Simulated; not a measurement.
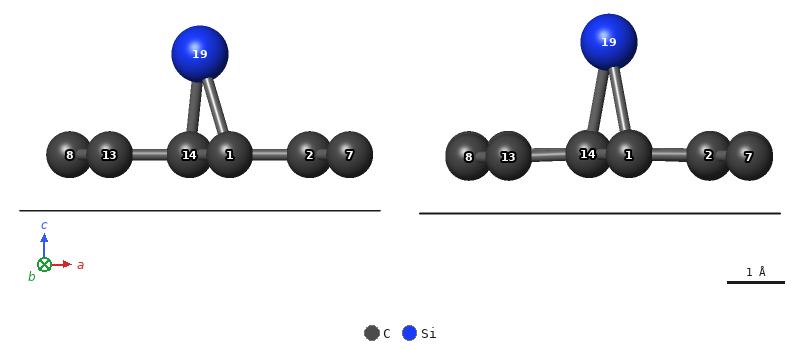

Two geometries of a slab of composition SiC₁₈, drawn at one scale. One is the start of a relaxation, the other its converged end. The picture is a ball-and-stick view of the cell of the calculation, outlined in the plane, without the vacuum (origin shifted), seen along the b axis.

Method: DFT PBEsol, scalar-relativistic, plane waves, PAW. (plane-wave cutoff 420 eV; k-point mesh 2 × 2 × 1; occupations fermi dirac; smearing width 0.05 eV; collinear spin; atoms relaxed in a fixed cell; force threshold 0.03 eV/Å; at most 60 steps)

Which of the two is the end point?

Answer. The right one is the relaxed one. It is Si on graphene monolayer, set down by a guess. The run was meant to prepare an end point of a later path (adatom hop) calculation, from a guessed geometry; whether the relaxed structure still is that end point isn't judged here. Over 5 geometry steps the energy falls by 0.279 eV per cell of the calculation. Largest force component: 2.5 eV/Å at the start, 0.0035 eV/Å at the end. The largest move relative to the structure's centre is that of the Si atom, 0.26 Å at 37° to the normal (+c side). Largest moves by element: Si 0.26 Å, C 0.05 Å. The cell doesn't change. Some distances before and after: C–Si 1.906 → 2.100 Å, C–Si 1.962 → 2.100 Å, C–C 1.424 → 1.448 Å, C–C 1.424 → 1.419 Å. Among the angles between lasting bonds that change: C–C–Si 105.6° → 100.7°, C–C–Si 95.5° → 100.4°, C–C–Si 66.3° → 69.8°.

Limits of the set-up: the k-point mesh may be coarse for a cell with partly filled bands; the periodic images lie only 7.4 Å apart, so the values are limited by the cell's size.

Run time: the PBEsol relaxation behind this (19 atoms in its input) took 1.7 min of wall time on 2 threads of Intel Xeon Platinum 8259CL (Skylake/Cascade Lake), with a peak memory of 1 GiB. Command: `dft run input.yaml --threads 2 --pin off --max-ram 5120MiB --backend cpu --events-out ev --progress --plain --runs-dir out`. The host was shared with other jobs. The program was a development build.
